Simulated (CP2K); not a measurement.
# IPEA1-xTB run of [BSiH3F3]− (SMILES [BH3-][Si](F)(F)F)

What is the energy difference between two shapes of [BSiH3F3]− at IPEA1-xTB? Input form: an ASE script.

The calculation is run with CP2K 2026.2.

1 further run of the same task is left out (it didn't finish).

**1. The structure to begin with**

[BSiH3F3]−: 8 atoms, total charge -1, spin state singlet. SMILES: `[BH3-][Si](F)(F)F`. The coordinates come from a GFN2-xTB relaxation.

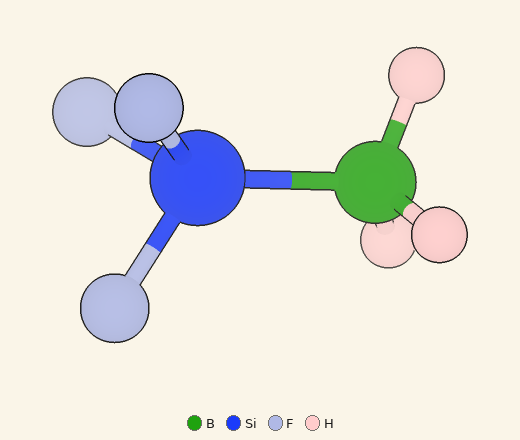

Viewed from a chosen angle; boron green, silicon blue, fluorine light blue, hydrogen pink.

**2. Energy and forces at IPEA1-xTB**

The input, molecule.xyz:

```xyz
8

B     -0.618700    -0.308920     0.904540
Si     0.436310     0.219020    -0.637000
F      2.081280     0.121570    -0.656670
F      0.261110    -0.497360    -2.110800
F      0.405560     1.748730    -1.248440
H     -1.807310    -0.141790     0.695380
H     -0.444700    -1.485960     1.166360
H     -0.313550     0.344710     1.886620
```

The input, job.py:

```python
import numpy as np
from ase.io import read
from ase.calculators.cp2k import CP2K

atoms = read("molecule.xyz")
atoms.set_cell([15.9, 15.2, 16.0])
atoms.center()
inp = """
&FORCE_EVAL
 METHOD QS
 &DFT
  CHARGE -1
  MULTIPLICITY 1
  ! Quickstep
  &QS
   METHOD XTB
   EPS_DEFAULT 1.0E-10
   &XTB
    GFN_TYPE TBLITE
    &TBLITE
     METHOD IPEA1
    &END TBLITE
    CHECK_ATOMIC_CHARGES F
   &END XTB
  &END QS
  &POISSON
   PERIODIC NONE
   POISSON_SOLVER ANALYTIC
  &END POISSON
  ! self-consistent field
  &SCF
   SCF_GUESS ATOMIC
   EPS_SCF 1.0E-06
   MAX_SCF 150
   ADDED_MOS 8
   &DIAGONALIZATION
    ALGORITHM STANDARD
   &END DIAGONALIZATION
   &MIXING
    METHOD DIRECT_P_MIXING
    ALPHA 0.4
   &END MIXING
   &SMEAR ON
    METHOD FERMI_DIRAC
    ELECTRONIC_TEMPERATURE [K] 300
   &END SMEAR
  &END SCF
  &PRINT
   &MOMENTS
    PERIODIC F
    REFERENCE COM
    MAX_MOMENT 1
   &END MOMENTS
   &MO ON
    ENERGIES T
    OCCUPATION_NUMBERS T
    NDIGITS 6
    &EACH
     QS_SCF 0
    &END EACH
    ADD_LAST NUMERIC
   &END MO
   &HIRSHFELD OFF
   &END HIRSHFELD
  &END PRINT
 &END DFT
 &SUBSYS
 &END SUBSYS
&END FORCE_EVAL
"""
calculator = CP2K(command="cp2k.psmp -s", label="job", inp=inp, basis_set=None, basis_set_file=None, potential_file=None, pseudo_potential=None, xc=None, cutoff=None, max_scf=None, charge=None, uks=False,
            force_eval_method=None, print_level="LOW", poisson_solver=None, stress_tensor=False)
atoms.calc = calculator
e = atoms.get_potential_energy()
f = atoms.get_forces()
print(f"energy = {e:.6f} eV")
print("forces (eV/angstrom):")
for s, v in zip(atoms.get_chemical_symbols(), f):
    print(f"{s:2s} {v[0]:10.5f} {v[1]:10.5f} {v[2]:10.5f}")
```

Started as:

```
$ OMP_NUM_THREADS=1 python job.py
```

The program printed:

```text
energy = -597.026616 eV
forces (eV/angstrom):
B    -0.61238   -0.30112    0.89649
Si    2.33864    1.16116   -3.41796
F    -0.67649   -0.24406    0.74120
F    -0.48558   -0.17462    0.89364
F    -0.50476   -0.40650    0.80195
H     0.19538   -0.07418    0.15458
H    -0.11148    0.22685    0.05077
H    -0.14333   -0.18752   -0.12067
```

job.out:

```text
CP2K| version string:                                       CP2K version 2026.2
 CP2K| Input file name                                                   job.inp

 GLOBAL| Basis set file name                                           BASIS_SET
 GLOBAL| Potential file name                                           POTENTIAL
 GLOBAL| Coordinate file name                                      __STD_INPUT__
 GLOBAL| Method name                                                        CP2K
 GLOBAL| Project name                                                        job
 GLOBAL| Run type                                                   ENERGY_FORCE
 GLOBAL| FFT library                                                       FFTW3
 GLOBAL| Diagonalization library                                       ScaLAPACK
 GLOBAL| Global print level                                                  LOW
 GLOBAL| Total number of message passing processes                             1
 GLOBAL| Number of threads for this process                                    1
 GLOBAL| CPU model name                                                  UNKNOWN

 GENERATE|  Preliminary Number of Bonds generated:                             0
 GENERATE|  Achieved consistency in connectivity generation.

 *** WARNING in qs_kind_types.F:2330 :: Information provided in the input ***
 *** file regarding BASIS for KIND <B> will be ignored!                   ***

 *** WARNING in qs_kind_types.F:2330 :: Information provided in the input ***
 *** file regarding BASIS for KIND <Si> will be ignored!                  ***

 *** WARNING in qs_kind_types.F:2330 :: Information provided in the input ***
 *** file regarding BASIS for KIND <F> will be ignored!                   ***

 *** WARNING in qs_kind_types.F:2330 :: Information provided in the input ***
 *** file regarding BASIS for KIND <H> will be ignored!                   ***

[... 76 lines left out ...]
  *** SCF run converged in    16 steps ***
[... 2 lines left out ...]
  Repulsive potential energy:                                   0.09003658147948
[... 1 line left out ...]
  Self-consistent dispersion energy:                            0.00000000000000
[... 2 lines left out ...]
  Electronic entropic energy:                                  -0.00000000000000
[... 2 lines left out ...]
  Total energy:                                               -21.94032536997504
[... 2 lines left out ...]
 TB_DIPOLE| Dipole type                                             non-periodic
[... 1 line left out ...]
 TB_DIPOLE| Moment [a.u.]           0.87611353       0.43921384      -1.28006449
[... 1 line left out ...]
 TB_DIPOLE| Derivative [a.u.]       0.00000000       0.00000000       0.00000000
[... 13 lines left out ...]
 ENERGY| Total FORCE_EVAL ( QS ) energy [hartree]            -21.940325369975039

 -------------------------------------------------------------------------------
 -                                                                             -
 -                                T I M I N G                                  -
 -                                                                             -
 -------------------------------------------------------------------------------
 SUBROUTINE                       CALLS  ASD         SELF TIME        TOTAL TIME
                                MAXIMUM       AVERAGE  MAXIMUM  AVERAGE  MAXIMUM
 CP2K                                 1  1.0    0.033    0.033    0.081    0.081
 qs_forces                            1  2.0    0.000    0.000    0.034    0.034
 qs_energies                          1  3.0    0.000    0.000    0.028    0.028
 scf_env_do_scf                       1  4.0    0.000    0.000    0.024    0.024
 scf_env_do_scf_inner_loop           16  5.0    0.001    0.001    0.024    0.024
 qs_scf_new_mos                      16  6.0    0.000    0.000    0.020    0.020
 cp_dbcsr_plus_fm_fm_t               18  7.9    0.000    0.000    0.011    0.011
 calculate_dm_sparse                 17  7.0    0.000    0.000    0.011    0.011
 dbcsr_multiply_generic              18  8.9    0.000    0.000    0.008    0.008
 read_input                           1  2.0    0.004    0.004    0.007    0.007
 qs_init_subsys                       1  2.0    0.002    0.002    0.005    0.005
 eigensolver                         17  7.0    0.001    0.001    0.004    0.004
 make_m2s                            36  9.9    0.000    0.000    0.004    0.004
 copy_dbcsr_to_fm                    33  7.4    0.000    0.000    0.004    0.004
 qs_env_rebuild_pw_env                3  3.7    0.000    0.000    0.004    0.004
 -------------------------------------------------------------------------------

 -------------------------------------------------------------------------------
```

It took 0.86 s on 1 thread of Arm Neoverse V1, shared host.

**3. The distorted shape**

The input, molecule.xyz:

```xyz
8

B     -0.465686    -0.303668     0.919793
Si     0.525733     0.195978    -0.755099
F      2.097609     0.230891    -0.603016
F      0.294019    -0.538316    -2.011284
F      0.478216     1.720921    -1.284694
H     -1.774237    -0.218121     0.746003
H     -0.454868    -1.549435     0.886152
H     -0.365991     0.469148     1.966277
```

The input, run.py:

```python
import numpy as np
from ase.io import read
from ase.calculators.cp2k import CP2K

atoms = read("molecule.xyz")
atoms.set_cell([15.9, 15.3, 16.0])
atoms.center()
cp2k_input = """
&FORCE_EVAL
   METHOD Quickstep
   &DFT
      CHARGE -1
      MULTIPLICITY 1
      &QS
         METHOD XTB
         EPS_DEFAULT 1.0E-10
         &XTB
            GFN_TYPE TBLITE
            &TBLITE
               METHOD IPEA1
            &END TBLITE
            CHECK_ATOMIC_CHARGES F
         &END XTB
      &END QS
      &POISSON
         PERIODIC NONE
         POISSON_SOLVER ANALYTIC
      &END POISSON
      &SCF
         SCF_GUESS ATOMIC
         EPS_SCF 1.0E-06
         MAX_SCF 150
         ADDED_MOS 8
         &DIAGONALIZATION
            ALGORITHM STANDARD
         &END DIAGONALIZATION
         &MIXING
            METHOD DIRECT_P_MIXING
            ALPHA 0.4
         &END MIXING
         &SMEAR ON
            METHOD FERMI_DIRAC
            ELECTRONIC_TEMPERATURE [K] 300
         &END SMEAR
      &END SCF
      &PRINT
         &MOMENTS
            PERIODIC F
            REFERENCE COM
            MAX_MOMENT 1
         &END MOMENTS
         &MO ON
            ENERGIES T
            OCCUPATION_NUMBERS T
            NDIGITS 6
            &EACH
               QS_SCF 0
            &END EACH
            ADD_LAST NUMERIC
         &END MO
         &HIRSHFELD OFF
         &END HIRSHFELD
      &END PRINT
   &END DFT
   &SUBSYS
   &END SUBSYS
&END FORCE_EVAL
"""
calculator = CP2K(command="cp2k.psmp -s", label="job", inp=cp2k_input, basis_set=None, basis_set_file=None, potential_file=None, pseudo_potential=None, xc=None, cutoff=None, max_scf=None, charge=None, uks=False,
            force_eval_method=None, print_level="LOW", poisson_solver=None, stress_tensor=False)
atoms.calc = calculator
print("E / eV:", round(atoms.get_potential_energy(), 6))
forces = atoms.get_forces()
print(np.array2string(forces, precision=5, suppress_small=True))
print("largest force / (eV/A): %.4f" % np.linalg.norm(forces, axis=1).max())
```

Started as:

```
$ OMP_NUM_THREADS=1 python run.py
```

The program printed:

```text
E / eV: -596.186478
[[-3.75394  0.55969  0.15658]
 [ 0.63286  3.4404   3.66904]
 [ 1.30628 -0.77684  0.46044]
 [-0.99298 -2.8634  -3.8959 ]
 [-0.8184   0.69484 -0.03626]
 [ 2.19582  0.33479 -0.17406]
 [ 0.81449  0.9428   1.49364]
 [ 0.61586 -2.33228 -1.67349]]
largest force / (eV/A): 5.0694
```

job.out:

```text
CP2K| version string:                                       CP2K version 2026.2
 CP2K| Input file name                                                   job.inp

 GLOBAL| Basis set file name                                           BASIS_SET
 GLOBAL| Potential file name                                           POTENTIAL
 GLOBAL| Coordinate file name                                      __STD_INPUT__
 GLOBAL| Method name                                                        CP2K
 GLOBAL| Project name                                                        job
 GLOBAL| Run type                                                   ENERGY_FORCE
 GLOBAL| FFT library                                                       FFTW3
 GLOBAL| Diagonalization library                                       ScaLAPACK
 GLOBAL| Global print level                                                  LOW
 GLOBAL| Total number of message passing processes                             1
 GLOBAL| Number of threads for this process                                    1
 GLOBAL| CPU model name                                                  UNKNOWN

 GENERATE|  Preliminary Number of Bonds generated:                             0
 GENERATE|  Achieved consistency in connectivity generation.

 *** WARNING in qs_kind_types.F:2330 :: Information provided in the input ***
 *** file regarding BASIS for KIND <B> will be ignored!                   ***

 *** WARNING in qs_kind_types.F:2330 :: Information provided in the input ***
 *** file regarding BASIS for KIND <Si> will be ignored!                  ***

 *** WARNING in qs_kind_types.F:2330 :: Information provided in the input ***
 *** file regarding BASIS for KIND <F> will be ignored!                   ***

 *** WARNING in qs_kind_types.F:2330 :: Information provided in the input ***
 *** file regarding BASIS for KIND <H> will be ignored!                   ***

[... 74 lines left out ...]
  *** SCF run converged in    14 steps ***
[... 2 lines left out ...]
  Repulsive potential energy:                                   0.09865681598113
[... 1 line left out ...]
  Self-consistent dispersion energy:                            0.00000000000000
[... 2 lines left out ...]
  Electronic entropic energy:                                  -0.00000000000000
[... 2 lines left out ...]
  Total energy:                                               -21.90945086235432
[... 2 lines left out ...]
 TB_DIPOLE| Dipole type                                             non-periodic
[... 1 line left out ...]
 TB_DIPOLE| Moment [a.u.]           1.08803239       0.31073478      -1.75900201
[... 1 line left out ...]
 TB_DIPOLE| Derivative [a.u.]       0.00000000       0.00000000       0.00000000
[... 13 lines left out ...]
 ENERGY| Total FORCE_EVAL ( QS ) energy [hartree]            -21.909450862354323

 -------------------------------------------------------------------------------
 -                                                                             -
 -                                T I M I N G                                  -
 -                                                                             -
 -------------------------------------------------------------------------------
 SUBROUTINE                       CALLS  ASD         SELF TIME        TOTAL TIME
                                MAXIMUM       AVERAGE  MAXIMUM  AVERAGE  MAXIMUM
 CP2K                                 1  1.0    0.035    0.035    0.080    0.080
 qs_forces                            1  2.0    0.000    0.000    0.032    0.032
 qs_energies                          1  3.0    0.000    0.000    0.025    0.025
 scf_env_do_scf                       1  4.0    0.000    0.000    0.021    0.021
 scf_env_do_scf_inner_loop           14  5.0    0.001    0.001    0.021    0.021
 qs_scf_new_mos                      14  6.0    0.000    0.000    0.018    0.018
 cp_dbcsr_plus_fm_fm_t               16  7.9    0.000    0.000    0.010    0.010
 calculate_dm_sparse                 15  7.0    0.000    0.000    0.010    0.010
 dbcsr_multiply_generic              16  8.9    0.000    0.000    0.008    0.008
 read_input                           1  2.0    0.004    0.004    0.007    0.007
 qs_init_subsys                       1  2.0    0.002    0.002    0.005    0.005
 make_m2s                            32  9.9    0.000    0.000    0.004    0.004
 eigensolver                         15  7.0    0.001    0.001    0.004    0.004
 qs_env_rebuild_pw_env                3  3.7    0.000    0.000    0.004    0.004
 pw_env_rebuild                       2  4.5    0.000    0.000    0.004    0.004
 -------------------------------------------------------------------------------

 -------------------------------------------------------------------------------
```

Wall time 0.86 s (1 thread of Arm Neoverse V1, shared host).

**4. Summary of results**

Level: IPEA1-xTB.

```
                              quantity         value
             first shape: total energy  -21.94033 Eh
              first shape: HOMO energy      -8.39 eV
              first shape: LUMO energy      -0.81 eV
            first shape: HOMO–LUMO gap       7.58 eV
         distorted shape: total energy  -21.90945 Eh
          distorted shape: HOMO energy      -7.81 eV
          distorted shape: LUMO energy      -0.71 eV
        distorted shape: HOMO–LUMO gap       7.10 eV
energy change with the atoms displaced      0.840 eV
```

**Reading.** With the atoms displaced the energy rises by 0.84 eV (19.4 kcal/mol). The first shape isn't relaxed at this level, so the change isn't measured from a minimum.
